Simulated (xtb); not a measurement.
## Run report: GeN$_{2}$H$_{6}$O, geometry relaxation (part 1 of 3)

System: GeN$_{2}$H$_{6}$O, SMILES [NH2][GeH]([NH2])[OH].
Method: GFN2-xTB (xtb 6.7.1 later snapshot).

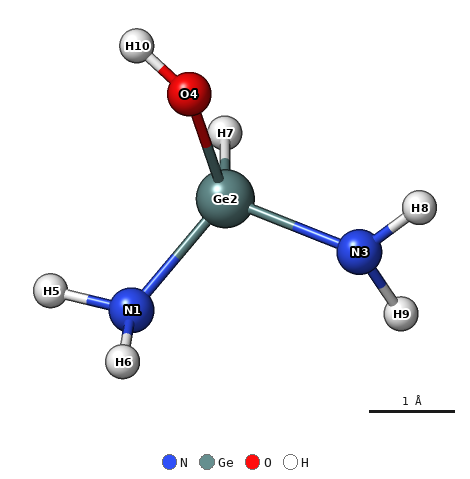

Figure 1. The starting structure (ball-and-stick view, seen at a tilt; atoms are numbered from 1 in the order of the input). Sticks mark near contacts. Bond lengths as drawn: Ge–H 1.48 Å, Ge–N 1.73 to 1.84 Å, Ge–O 1.85 Å, H–N 0.95 to 1.08 Å and H–O 0.85 Å.

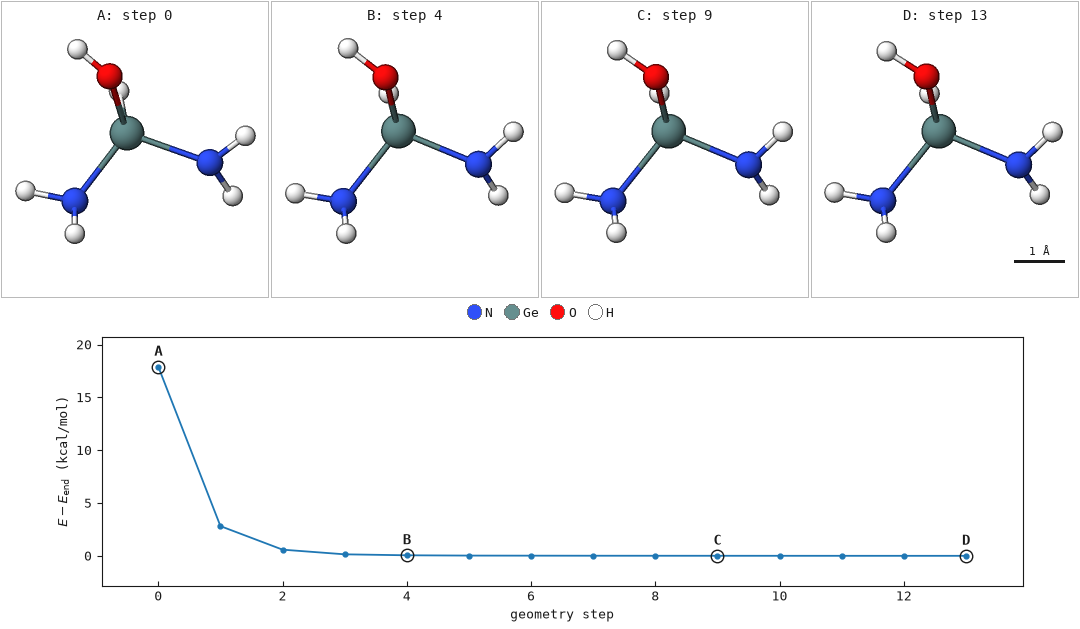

Figure 2. Frames of the relaxation (ball-and-stick view, seen at a tilt) above the curves, on which the letters mark them (steps are counted from 0).

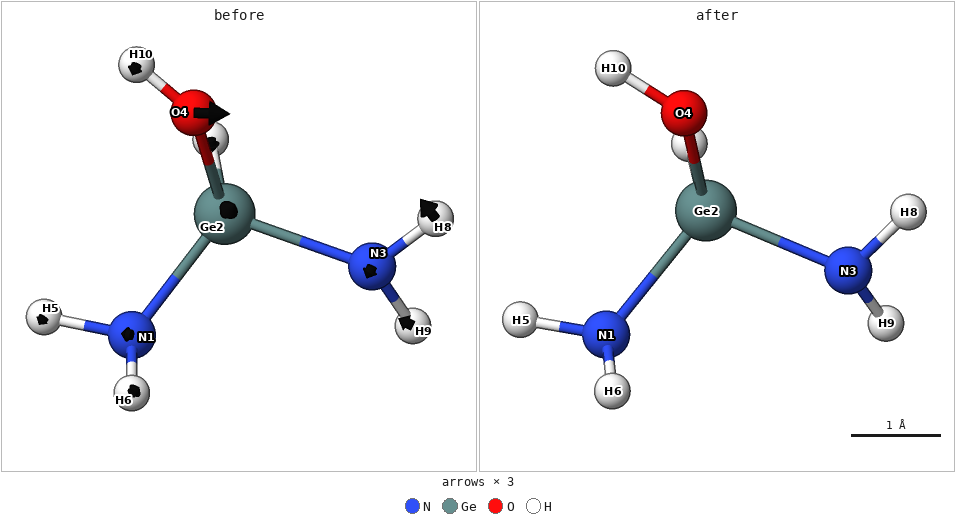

Figure 3. Before (left) and after (right) the relaxation, at one scale (ball-and-stick view, seen at a tilt). The black arrows give the displacements, magnified 3 times. The largest move after the best rigid fit is that of O4, 0.14 Å. By element the largest moves are O 0.14 Å, H 0.10 Å, Ge 0.09 Å, N 0.05 Å. Distances before and after: O4–H10 0.850 → 0.953 Å, Ge2–O4 1.848 → 1.756 Å, N1–Ge2 1.732 → 1.808 Å, N3–H9 1.082 → 1.009 Å. Among the angles that change: Ge2–N3–H8 126.0° → 115.6°, Ge2–O4–H10 125.4° → 117.9°, N1–Ge2–H7 114.0° → 106.7°. The energy falls by 17.9 kcal/mol in 13 geometry steps. (Atoms are counted from 1 in the order of the input.)

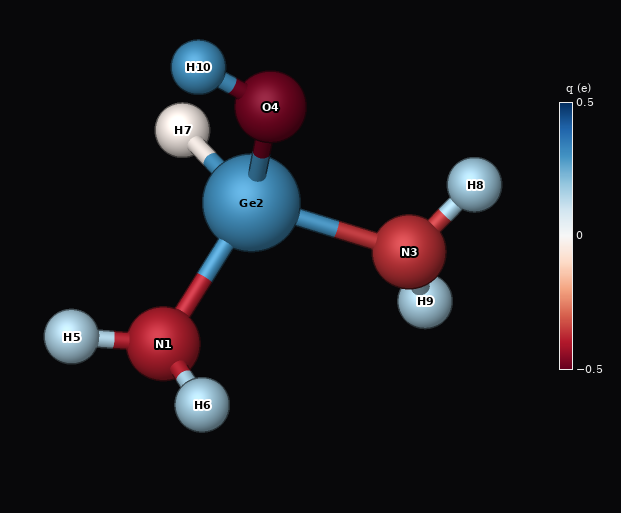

Figure 4. Mulliken charges, as the colour of each atom (ball-and-stick view, seen at a tilt; atoms are numbered from 1 in the order of the input). By element: N −0.39 to −0.36, Ge +0.30, O −0.48 and H −0.03 to +0.30 e.

The input that produced these results follows, with the program's output.

Input file (mol.xyz)
```
10
start
N     -1.41846000     0.55238000    -0.44614000
Ge     0.06386000    -0.33265000    -0.30776000
N      0.32983000    -0.65719000     1.48497000
O      1.52138000     0.74704000    -0.66099000
H     -1.66847000     0.84261000    -1.41219000
H     -1.62976000     1.35065000     0.15657000
H      0.19806000    -1.43626000    -1.27949000
H      1.14788000    -0.91020000     1.88900000
H     -0.39075000    -1.32468000     1.93763000
H      1.78064000     0.98644000    -1.43425000
```

File xtb.inp
```
$opt
   hessian=lindh-d2
$end
```

Run as:
```bash
xtb mol.xyz --gfn 2 -I xtb.inp -o tight > run.log 2> xtb.err
```

Output
```
* xtb version 6.7.1
   ID    Z sym.   atoms
    1    7 N      1, 3
    2   32 Ge     2
    3    8 O      4
    4    1 H      5-10

           -------------------------------------------------
          |                Calculation Setup                |
           -------------------------------------------------

          program call               : xtb mol.xyz --gfn 2 -I xtb.inp -o tight
          coordinate file            : mol.xyz
          omp threads                :                     1

           -------------------------------------------------
          |                 G F N 2 - x T B                 |
           -------------------------------------------------

      * Hamiltonian:
        H0-scaling (s, p, d)           1.850000    2.230000    2.230000
        zeta-weighting                 0.500000
      * Dispersion:
        s8                             2.700000
        a1                             0.520000
        a2                             5.000000
        s9                             5.000000
      * Repulsion:
        kExp                           1.500000    1.000000
        rExp                           1.000000
      * Coulomb:
        alpha                          2.000000
        third order                    shell-resolved
        anisotropic                    true
        a3                             3.000000
        a5                             4.000000
        cn-shift                       1.200000
        cn-exp                         4.000000
        max-rad                        5.000000

          ...................................................
          :                      SETUP                      :
          :.................................................:
          :  # basis functions                  28          :
          :  # atomic orbitals                  27          :
          :  # shells                           15          :
          :  # electrons                        26          :
          :  max. iterations                   250          :
          :  Hamiltonian                  GFN2-xTB          :
          :  restarted?                      false          :
          :  GBSA solvation                  false          :
          :  PC potential                    false          :
          :  electronic temp.          300.0000000     K    :
          :  accuracy                    1.0000000          :
          :  -> integral cutoff          0.2500000E+02      :
          :  -> integral neglect         0.1000000E-07      :
          :  -> SCF convergence          0.1000000E-05 Eh   :
          :  -> wf. convergence          0.1000000E-03 e    :
          :  Broyden damping             0.4000000          :
          :  net charge                          0          :
          :  unpaired electrons                  0          :
          ...................................................

 iter      E             dE          RMSdq      gap      omega  full diag
   1    -13.6889429 -0.136889E+02  0.101E+01    5.11       0.0  T
   2    -13.4698895  0.219053E+00  0.125E+01    9.40       1.0  T
   3    -14.9666950 -0.149681E+01  0.484E+00    8.17       1.0  T
   4    -15.0091595 -0.424645E-01  0.255E+00    7.72       1.0  T
   5    -15.0274183 -0.182588E-01  0.120E+00    7.05       1.0  T
   6    -15.0398825 -0.124642E-01  0.197E-01    7.36       1.0  T
   7    -15.0397494  0.133133E-03  0.175E-01    7.29       1.0  T
   8    -15.0399485 -0.199179E-03  0.225E-02    7.33       1.4  T
   9    -15.0399486 -0.366277E-07  0.621E-03    7.33       5.1  T
  10    -15.0399486 -0.483697E-07  0.173E-03    7.33      18.3  T
  11    -15.0399486 -0.246589E-08  0.429E-04    7.33      73.7  T
  12    -15.0399486 -0.439718E-09  0.195E-04    7.33     162.1  T

   *** convergence criteria satisfied after 12 iterations ***

         #    Occupation            Energy/Eh            Energy/eV
      -------------------------------------------------------------
         1        2.0000           -0.6617707             -18.0077
       ...           ...                  ...                  ...
         7        2.0000           -0.4923862             -13.3985
         8        2.0000           -0.4679009             -12.7322
         9        2.0000           -0.4597036             -12.5092
        10        2.0000           -0.4435931             -12.0708
        11        2.0000           -0.4230127             -11.5108
        12        2.0000           -0.3891780             -10.5901
        13        2.0000           -0.3797355             -10.3331 (HOMO)
        14                         -0.1103328              -3.0023 (LUMO)
        15                         -0.0649758              -1.7681
        16                         -0.0423790              -1.1532
        17                          0.0346202               0.9421
        18                          0.0563916               1.5345
       ...                                ...                  ...
        27                          1.1722571              31.8987
      -------------------------------------------------------------
                  HL-Gap            0.2694027 Eh            7.3308 eV
             Fermi-level           -0.2450342 Eh           -6.6677 eV

 SCC (total)                   0 d,  0 h,  0 min,  0.003 sec
 SCC setup                      ...        0 min,  0.000 sec (  1.437%)
 Dispersion                     ...        0 min,  0.000 sec (  0.900%)
 classical contributions        ...        0 min,  0.000 sec (  0.162%)
 integral evaluation            ...        0 min,  0.000 sec ( 12.696%)
 iterations                     ...        0 min,  0.002 sec ( 59.648%)
 molecular gradient             ...        0 min,  0.001 sec ( 23.553%)
 printout                       ...        0 min,  0.000 sec (  1.332%)

         :::::::::::::::::::::::::::::::::::::::::::::::::::::
         ::                     SUMMARY                     ::
         :::::::::::::::::::::::::::::::::::::::::::::::::::::
         :: total energy             -14.890350884286 Eh    ::
         :: gradient norm              0.259361462133 Eh/a0 ::
         :: HOMO-LUMO gap              7.330819599013 eV    ::
         ::.................................................::
         :: SCC energy               -15.039942229582 Eh    ::
         :: -> isotropic ES            0.047961232170 Eh    ::
         :: -> anisotropic ES          0.001673050677 Eh    ::
         :: -> anisotropic XC          0.004704074925 Eh    ::
         :: -> dispersion             -0.004705483428 Eh    ::
         :: repulsion energy           0.149591345296 Eh    ::
         :: add. restraining           0.000000000000 Eh    ::
         :: total charge              -0.000000000000 e     ::
         :::::::::::::::::::::::::::::::::::::::::::::::::::::

      -----------------------------------------------------------
     |                   =====================                   |
     |                        A N C O P T                        |
     |                   =====================                   |
     |               Approximate Normal Coordinate               |
     |                Rational Function Optimizer                |
      -----------------------------------------------------------

          ...................................................
          :                      SETUP                      :
          :.................................................:
          :   optimization level             tight          :
          :   max. optcycles                   200          :
          :   ANC micro-cycles                  20          :
          :   degrees of freedom                24          :
          :.................................................:
          :   RF solver                   davidson          :
          :   write xtbopt.log                true          :
          :   linear?                        false          :
          :   energy convergence         0.1000000E-05 Eh   :
          :   grad. convergence          0.8000000E-03 Eh/α :
          :   maximum RF displ.          1.0000000          :
          :   Hlow (freq-cutoff)         0.1000000E-01      :
          :   Hmax (freq-cutoff)         5.0000000          :
          :   S6 in model hess.         20.0000000          :
          ...................................................

generating ANC from exact Hessian ...
Using Lindh-Hessian
 Shifting diagonal of input Hessian by    9.1640773993224654E-003
 Lowest  eigenvalues of input Hessian
    0.000000    0.000000    0.000000    0.000000    0.000000    0.000000
    0.010000    0.015929    0.017305    0.018764    0.023063    0.024494
    0.033830    0.058738    0.066007    0.092855    0.119039    0.123218
 Highest eigenvalues
    0.767449    1.113684    1.251383    1.456736    1.526299    1.755916

........................................................................
.............................. CYCLE    1 ..............................
........................................................................

 iter      E             dE          RMSdq      gap      omega  full diag
   1    -15.0399486 -0.150399E+02  0.389E-05    7.33       0.0  T
   2    -15.0399486  0.179412E-12  0.203E-05    7.33    1558.0  T
   3    -15.0399486  0.188294E-11  0.215E-05    7.33    1469.0  T
     SCC iter.                  ...        0 min,  0.001 sec
     gradient                   ...        0 min,  0.001 sec
 * total energy  :   -14.8903509 Eh     change       -0.6390621E-10 Eh
   gradient norm :     0.2593623 Eh/α   predicted     0.0000000E+00 (-100.00%)
   displ. norm   :     0.1914832 α      lambda       -0.4199985E-01
   maximum displ.:     0.1245783 α      in ANC's #24, #23, #6, ...

........................................................................
.............................. CYCLE    2 ..............................
........................................................................

 iter      E             dE          RMSdq      gap      omega  full diag
   1    -15.0332015 -0.150332E+02  0.703E-01    7.47       0.0  T
   2    -15.0336909 -0.489393E-03  0.338E-01    7.47       1.0  T
   3    -15.0336964 -0.554647E-05  0.175E-01    7.46       1.0  T
   4    -15.0335774  0.119034E-03  0.123E-01    7.49       1.0  T
   5    -15.0337208 -0.143385E-03  0.214E-02    7.47       1.5  T
   6    -15.0337218 -0.105550E-05  0.135E-02    7.47       2.3  T
   7    -15.0337219 -0.364321E-07  0.336E-03    7.47       9.4  T
   8    -15.0337219 -0.680260E-07  0.895E-04    7.47      35.3  T
   9    -15.0337219 -0.268508E-08  0.156E-04    7.47     203.2  T
     SCC iter.                  ...        0 min,  0.001 sec
     gradient                   ...        0 min,  0.001 sec
 * total energy  :   -14.9143897 Eh     change       -0.2403879E-01 Eh
   gradient norm :     0.0607905 Eh/α   predicted    -0.2176990E-01 (  -9.44%)
   displ. norm   :     0.1628932 α      lambda       -0.5545064E-02
   maximum displ.:     0.0740363 α      in ANC's #6, #3, #13, ...

........................................................................
.............................. CYCLE    3 ..............................
........................................................................
```

Run time: the xtb run behind this (10 atoms in its input) needed 0.06 s (wall time) on one thread of Arm Neoverse V2. The host was shared, so the time is rough.
